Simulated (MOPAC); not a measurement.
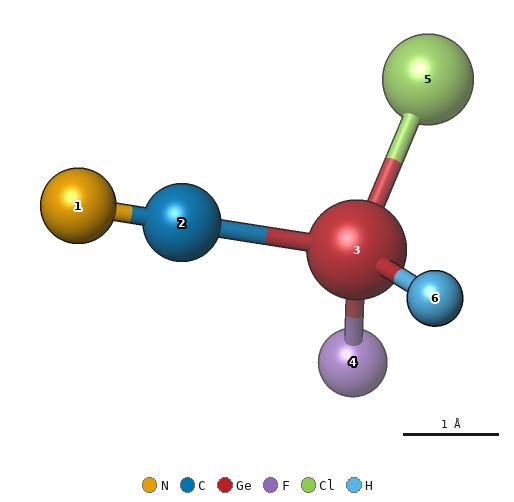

*The structure as given in the input (ball-and-stick view, seen at a tilt; atoms are numbered from 1 in the order of the input). Sticks mark near contacts.*

Bond lengths as drawn: Cl–Ge 2.10 Å, C–Ge 1.93 Å, C–N 1.14 Å, F–Ge 1.71 Å and Ge–H 1.52 Å.

**CHClFGeN: geometry relaxation (part 1 of 2)**

CHClFGeN, SMILES N#[C][GeH]([F])[Cl], computed with AM1, closed shell (MOPAC 23.2.5).

The atoms were displaced at random from an optimised geometry.

## Input (input.mop)
```
AM1 PRECISE GNORM=0.01 CYCLES=300 DISP BONDS AUX(PRECISION=6) THREADS=1
job CHClFGeN
N#[C][GeH]([F])[Cl]
N     -1.038139 +1    -2.300306 +1     0.017133 +1
C     -0.556635 +1    -1.263459 +1     0.047240 +1
Ge     0.245216 +1     0.488807 +1     0.096306 +1
F      1.896453 +1     0.245123 +1    -0.277603 +1
Cl    -0.634536 +1     1.656163 +1    -1.414836 +1
H      0.121373 +1     1.122499 +1     1.474681 +1
```

Run as:
```bash
mopac input.mop
```

## Log
```
MOPAC v23.2.5
AM1 CALCULATION RESULTS

 *  AM1        - The AM1 Hamiltonian to be used
 *  PRECISE    - TIGHTER CRITERIA TO BE USED
 *  THREADS=1  - MULTI-THREADING NOT USED
 *  CYCLES=    - DO A MAXIMUM OF 300 STEPS
 *  GNORM      - EXIT WHEN GRADIENT NORM DROPS BELOW 0.010
 *  AUX        - OUTPUT AUXILIARY INFORMATION
 *  DISP       - PRINT DISPERSION AND HYDROGEN BOND ENERGIES
 *  BONDS      - FINAL BOND-ORDER MATRIX TO BE PRINTED
AM1 PRECISE GNORM=0.01 CYCLES=300 DISP BONDS AUX(PRECISION=6) THREADS=1
 job CHClFGeN
 N#[C][GeH]([F])[Cl]
   ATOM   CHEMICAL          X               Y               Z
  NUMBER   SYMBOL      (ANGSTROMS)     (ANGSTROMS)     (ANGSTROMS)

     1       N         -1.03813900  *  -2.30030600  *   0.01713300  *
     2       C         -0.55663500  *  -1.26345900  *   0.04724000  *
     3      Ge          0.24521600  *   0.48880700  *   0.09630600  *
     4       F          1.89645300  *   0.24512300  *  -0.27760300  *
     5      Cl         -0.63453600  *   1.65616300  *  -1.41483600  *
     6       H          0.12137300  *   1.12249900  *   1.47468100  *

          CARTESIAN COORDINATES

    NO.       ATOM           X           Y           Z

     1         N         -1.0381     -2.3003      0.0171
     2         C         -0.5566     -1.2635      0.0472
     3        Ge          0.2452      0.4888      0.0963
     4         F          1.8965      0.2451     -0.2776
     5        Cl         -0.6345      1.6562     -1.4148
     6         H          0.1214      1.1225      1.4747

           Empirical Formula: C H N Ge F Cl  =     6 atoms

      MOLECULAR POINT GROUP   :   C1

      RHF CALCULATION, NO. OF DOUBLY OCCUPIED LEVELS = 14

          Geometry optimization using EF

          DIAGONAL MATRIX USED AS START HESSIAN
```

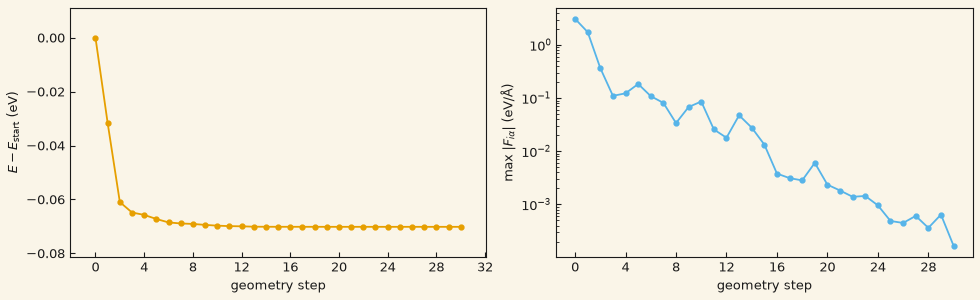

*Progress of the relaxation, step by step (steps are counted from 0).*

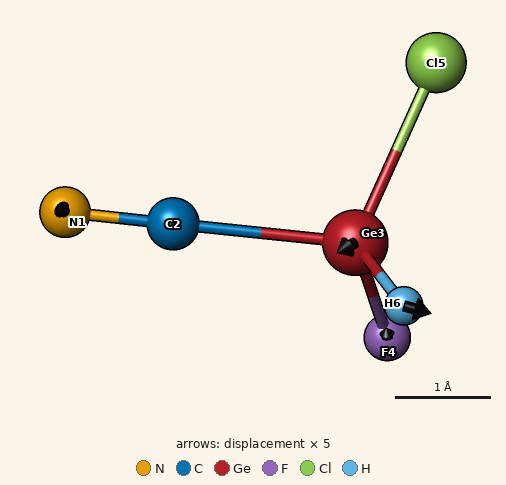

*The starting structure with the displacements as black arrows, magnified 5 times (ball-and-stick view, seen on its broad side). The two geometries are laid on each other by the best rigid fit.*

H6 moves most after the best rigid fit: 0.062 Å. Largest moves by element: H 0.062 Å, Ge 0.051 Å, N 0.034 Å, F 0.026 Å, Cl 0.013 Å, C 0.003 Å. Among the contacts that change: Ge3–Cl5 2.102 → 2.146 Å, C2–Ge3 1.928 → 1.890 Å, N1–C2 1.144 → 1.163 Å, Ge3–H6 1.522 → 1.541 Å. Among the angles that change: C2–Ge3–H6 111.6° → 116.3°, F4–Ge3–Cl5 109.0° → 106.2°. Over 30 geometry steps the energy falls by 0.070 eV. Largest force component: 3.1 eV/Å at the start, 0.00017 eV/Å at the end. (Atoms are counted from 1 in the order of the input.)

```
 CYCLE:     1 TIME:   0.000 TIME LEFT:  2.00D  GRAD.:   109.132 HEAT: -73.91417
 CYCLE:     2 TIME:   0.008 TIME LEFT:  2.00D  GRAD.:    64.815 HEAT: -74.64383
 CYCLE:     3 TIME:   0.008 TIME LEFT:  2.00D  GRAD.:    11.925 HEAT: -75.31985
 CYCLE:     4 TIME:   0.000 TIME LEFT:  2.00D  GRAD.:     5.077 HEAT: -75.40943
 CYCLE:     5 TIME:   0.008 TIME LEFT:  2.00D  GRAD.:     5.790 HEAT: -75.42985
 CYCLE:     6 TIME:   0.000 TIME LEFT:  2.00D  GRAD.:     7.584 HEAT: -75.46478
 CYCLE:     7 TIME:   0.000 TIME LEFT:  2.00D  GRAD.:     4.019 HEAT: -75.49412
 CYCLE:     8 TIME:   0.000 TIME LEFT:  2.00D  GRAD.:     3.564 HEAT: -75.50308
 CYCLE:     9 TIME:   0.008 TIME LEFT:  2.00D  GRAD.:     1.616 HEAT: -75.50710
 CYCLE:    10 TIME:   0.000 TIME LEFT:  2.00D  GRAD.:     2.464 HEAT: -75.51531
 CYCLE:    11 TIME:   0.000 TIME LEFT:  2.00D  GRAD.:     2.916 HEAT: -75.52177
 CYCLE:    12 TIME:   0.000 TIME LEFT:  2.00D  GRAD.:     1.055 HEAT: -75.52578
 CYCLE:    13 TIME:   0.008 TIME LEFT:  2.00D  GRAD.:     0.790 HEAT: -75.52744
 CYCLE:    14 TIME:   0.000 TIME LEFT:  2.00D  GRAD.:     1.738 HEAT: -75.53070
 CYCLE:    15 TIME:   0.000 TIME LEFT:  2.00D  GRAD.:     1.068 HEAT: -75.53133
 CYCLE:    16 TIME:   0.000 TIME LEFT:  2.00D  GRAD.:     0.488 HEAT: -75.53155
 CYCLE:    17 TIME:   0.008 TIME LEFT:  2.00D  GRAD.:     0.167 HEAT: -75.53163
 CYCLE:    18 TIME:   0.000 TIME LEFT:  2.00D  GRAD.:     0.139 HEAT: -75.53167
 CYCLE:    19 TIME:   0.000 TIME LEFT:  2.00D  GRAD.:     0.151 HEAT: -75.53172
 CYCLE:    20 TIME:   0.000 TIME LEFT:  2.00D  GRAD.:     0.197 HEAT: -75.53183
 CYCLE:    21 TIME:   0.008 TIME LEFT:  2.00D  GRAD.:     0.098 HEAT: -75.53185
 CYCLE:    22 TIME:   0.000 TIME LEFT:  2.00D  GRAD.:     0.059 HEAT: -75.53187
 CYCLE:    23 TIME:   0.000 TIME LEFT:  2.00D  GRAD.:     0.055 HEAT: -75.53187
 CYCLE:    24 TIME:   0.000 TIME LEFT:  2.00D  GRAD.:     0.059 HEAT: -75.53188
 CYCLE:    25 TIME:   0.008 TIME LEFT:  2.00D  GRAD.:     0.038 HEAT: -75.53188
 CYCLE:    26 TIME:   0.000 TIME LEFT:  2.00D  GRAD.:     0.024 HEAT: -75.53188
 CYCLE:    27 TIME:   0.000 TIME LEFT:  2.00D  GRAD.:     0.021 HEAT: -75.53188
 CYCLE:    28 TIME:   0.000 TIME LEFT:  2.00D  GRAD.:     0.028 HEAT: -75.53189
 CYCLE:    29 TIME:   0.008 TIME LEFT:  2.00D  GRAD.:     0.014 HEAT: -75.53189
 CYCLE:    30 TIME:   0.000 TIME LEFT:  2.00D  GRAD.:     0.022 HEAT: -75.53189
 CYCLE:    31 TIME:   0.000 TIME LEFT:  2.00D  GRAD.:     0.007 HEAT: -75.53189

     GRADIENT =  0.00686 IS LESS THAN CUTOFF =  0.01000

 -------------------------------------------------------------------------------
 AM1 PRECISE GNORM=0.01 CYCLES=300 DISP BONDS AUX(PRECISION=6) THREADS=1
 job CHClFGeN
 N#[C][GeH]([F])[Cl]

     GEOMETRY OPTIMISED USING EIGENVECTOR FOLLOWING (EF).
     SCF FIELD WAS ACHIEVED

                              AM1 CALCULATION

          FINAL HEAT OF FORMATION =        -75.53189 KCAL/MOL =    -316.02543 KJ/MOL

          TOTAL ENERGY            =     -29785.46904 KCAL/MOL = ELECTRONIC ENERGY + CORE-CORE REPULSION
          ENERGY OF ATOMS         =      29709.93715 KCAL/MOL
                              SUM =        -75.53189 KCAL/MOL
          DISPERSION ENERGY       =          0.00000 KCAL/MOL
                              SUM =        -75.53189 KCAL/MOL = FINAL HEAT OF FORMATION

          TOTAL ENERGY            =      -1291.62018 EV
          ELECTRONIC ENERGY       =      -2888.50278 EV
          CORE-CORE REPULSION     =       1596.88259 EV
          COSMO AREA              =        127.56 SQUARE ANGSTROMS
          COSMO VOLUME            =        115.92 CUBIC ANGSTROMS

          GRADIENT NORM           =          0.00686          =       0.00280 PER ATOM
          IONIZATION POTENTIAL    =         12.377000 EV
          HOMO LUMO ENERGIES (EV) =        -12.377 -1.262
          NO. OF FILLED LEVELS    =         14
          MOLECULAR WEIGHT        =        154.0670         POINT GROUP:  C1

          MOLECULAR DIMENSIONS (Angstroms)

            Atom       Atom       Distance
           Cl     5    N     1     4.23740
            N     1    H     6     2.74052
            F     4    N     1     2.29889

          SCF CALCULATIONS        =         35

          WALL-CLOCK TIME         =      0.086 SECONDS
          COMPUTATION TIME        =      0.078 SECONDS

   ATOM   CHEMICAL          X               Y               Z
  NUMBER   SYMBOL      (ANGSTROMS)     (ANGSTROMS)     (ANGSTROMS)

     1       N         -1.03693187  *  -2.30472405  *   0.00215655  *
     2       C         -0.55080115  *  -1.24900781  *   0.05031075  *
     3      Ge          0.24207425  *   0.46505562  *   0.12268886  *
     4       F          1.87690547  *   0.26015049  *  -0.29514098  *
     5      Cl         -0.62765998  *   1.66131164  *  -1.43263814  *
     6       H          0.16748343  *   1.19486953  *   1.47773687  *

                             CARTESIAN COORDINATES

   1    N       -1.036931866    -2.304724050     0.002156546
   2    C       -0.550801154    -1.249007812     0.050310748
   3   Ge        0.242074250     0.465055621     0.122688857
   4    F        1.876905470     0.260150490    -0.295140980
   5   Cl       -0.627659979     1.661311643    -1.432638142
   6    H        0.167483425     1.194869531     1.477736870

           Empirical Formula: C H N Ge F Cl  =     6 atoms

      MOLECULAR POINT GROUP   :   C1

                  EIGENVALUES
 -47.64057 -37.13398 -36.56960 -20.65029 -16.14617 -16.08437 -15.78709 -14.82966
 -14.15304 -14.01831 -13.49789 -13.22730 -12.65623 -12.37700  -1.26189  -0.38389
  -0.21821   0.67775   1.33669   1.51502   5.76204

              NET ATOMIC CHARGES AND DIPOLE CONTRIBUTIONS

  ATOM NO.   TYPE          CHARGE      No. of ELECS.   s-Pop       p-Pop
    1          N           0.011947        4.9881     1.81554     3.17251
    2          C          -0.496548        4.4965     1.42768     3.06887
    3         Ge           1.490583        2.5094     0.76191     1.74751
    4          F          -0.457282        7.4573     1.90355     5.55373
    5         Cl          -0.392623        7.3926     1.98386     5.40876
    6          H          -0.156077        1.1561     1.15608
 DIPOLE           X         Y         Z       TOTAL
 POINT-CHG.    -0.077     1.576     3.001     3.390
 HYBRID         0.412    -0.427    -0.527     0.794
 SUM            0.335     1.150     2.473     2.748

          ATOMIC ORBITAL ELECTRON POPULATIONS

     Atom    s        px        py        pz
    1  N   1.81554   1.03450   1.12903   1.00899
    2  C   1.42768   1.00688   1.07322   0.98876
    3 Ge   0.76191   0.49627   0.58079   0.67044
    4  F   1.90355   1.67091   1.94683   1.93599
    5 Cl   1.98386   1.88894   1.81097   1.70884
    6  H   1.15608

          BONDING CONTRIBUTION OF EACH M.O.

  0.4791  0.7804  0.6821  1.0363  1.1320  1.1071  0.8977  0.6391  1.6839  1.9513
  0.8269  1.0038  0.0981  0.4981 -1.7694 -1.7441 -1.9109 -1.6253 -1.9808 -1.8145
 -1.9710

            (VALENCIES)   BOND ORDERS

     1  N     (3.015)     2  C 2.971     3 Ge 0.031

     2  C     (3.716)     1  N 2.971     3 Ge 0.715     4  F 0.016

     3 Ge     (3.335)     6  H 0.940     5 Cl 0.830     4  F 0.818     2  C 0.715     1  N 0.031

     4  F     (0.887)     3 Ge 0.818     5 Cl 0.032     2  C 0.016     6  H 0.016

     5 Cl     (0.887)     3 Ge 0.830     4  F 0.032     6  H 0.011

     6  H     (0.976)     3 Ge 0.940     4  F 0.016     5 Cl 0.011

 *                    *
 * JOB ENDED NORMALLY *
 *                    *

 TOTAL JOB TIME:             0.09 SECONDS

 == MOPAC DONE ==
```

## Trajectory as extended XYZ (Å, eV, eV/Å), 31 frames, from step=0 to step=30
```
6
Properties=species:S:1:pos:R:3:forces:R:3 step=0 energy=-3.20522
N    -1.0381   -2.3003    0.0171   -1.1980  -2.6179  -0.0634
C    -0.5566   -1.2635    0.0472    1.3968   3.0963  -0.0026
Ge    0.2452    0.4888    0.0963    0.3252  -1.2647   0.3930
F     1.8965    0.2451   -0.2776   -0.3497   0.1590   0.0035
Cl   -0.6345    1.6562   -1.4148   -0.2087   0.4030  -0.5157
H     0.1214    1.1225    1.4747    0.0344   0.2242   0.1852
6
Properties=species:S:1:pos:R:3:forces:R:3 step=1 energy=-3.23686
N    -1.0439   -2.3136    0.0174    0.8147   1.7435   0.0560
C    -0.5499   -1.2459    0.0476   -0.7163  -1.5121  -0.1224
Ge    0.2467    0.4841    0.0984    0.2502  -0.8846   0.3216
F     1.8947    0.2471   -0.2777   -0.2404   0.1326  -0.0161
Cl   -0.6358    1.6593   -1.4183   -0.1460   0.3155  -0.4037
H     0.1215    1.1240    1.4757    0.0377   0.2051   0.1647
6
Properties=species:S:1:pos:R:3:forces:R:3 step=2 energy=-3.26618
N    -1.0404   -2.3036    0.0193    0.0871   0.1972  -0.0032
C    -0.5510   -1.2471    0.0462   -0.0275  -0.1126  -0.0477
Ge    0.2499    0.4711    0.1058   -0.1016  -0.3658   0.0624
F     1.8910    0.2525   -0.2793   -0.0307   0.0687  -0.0446
Cl   -0.6393    1.6676   -1.4288    0.0269   0.0608  -0.0823
H     0.1221    1.1284    1.4796    0.0459   0.1516   0.1153
6
Properties=species:S:1:pos:R:3:forces:R:3 step=3 energy=-3.27006
N    -1.0394   -2.2991    0.0219   -0.0100  -0.0122  -0.0226
C    -0.5493   -1.2444    0.0443   -0.0060  -0.0835  -0.0206
Ge    0.2472    0.4620    0.1084    0.0030   0.0321   0.0972
F     1.8913    0.2581   -0.2831   -0.1102   0.0488  -0.0125
Cl   -0.6374    1.6708   -1.4324    0.0697  -0.0265   0.0246
H     0.1234    1.1366    1.4922    0.0536   0.0412  -0.0661
6
Properties=species:S:1:pos:R:3:forces:R:3 step=4 energy=-3.27095
N    -1.0403   -2.2996    0.0211   -0.0191  -0.0396  -0.0377
C    -0.5489   -1.2457    0.0417    0.0057  -0.0414   0.0212
Ge    0.2469    0.4616    0.1147    0.0050   0.0194  -0.1161
F     1.8890    0.2605   -0.2883   -0.1230   0.0452   0.0186
Cl   -0.6352    1.6700   -1.4346    0.0836  -0.0593   0.0806
H     0.1249    1.1403    1.4872    0.0477   0.0756   0.0334
6
Properties=species:S:1:pos:R:3:forces:R:3 step=5 energy=-3.27246
N    -1.0421   -2.3003    0.0197   -0.0814  -0.1843  -0.0368
C    -0.5488   -1.2486    0.0426    0.0777   0.1319   0.0232
Ge    0.2470    0.4612    0.1150   -0.1602   0.0048  -0.0223
F     1.8828    0.2657   -0.2913    0.0825   0.0057  -0.0188
Cl   -0.6302    1.6674   -1.4321    0.0368  -0.0184   0.0252
H     0.1281    1.1491    1.4842    0.0445   0.0604   0.0297
6
Properties=species:S:1:pos:R:3:forces:R:3 step=6 energy=-3.27373
N    -1.0439   -2.3024    0.0164   -0.0361  -0.1087  -0.0241
C    -0.5481   -1.2514    0.0461    0.0315   0.0787   0.0086
Ge    0.2442    0.4612    0.1174   -0.0648  -0.0133   0.0111
F     1.8804    0.2702   -0.2974    0.0373  -0.0040   0.0115
Cl   -0.6245    1.6653   -1.4310   -0.0083   0.0113  -0.0135
H     0.1320    1.1596    1.4845    0.0405   0.0360   0.0063
```

Hardware used: one thread of Arm Neoverse N1. The host was shared with other jobs.
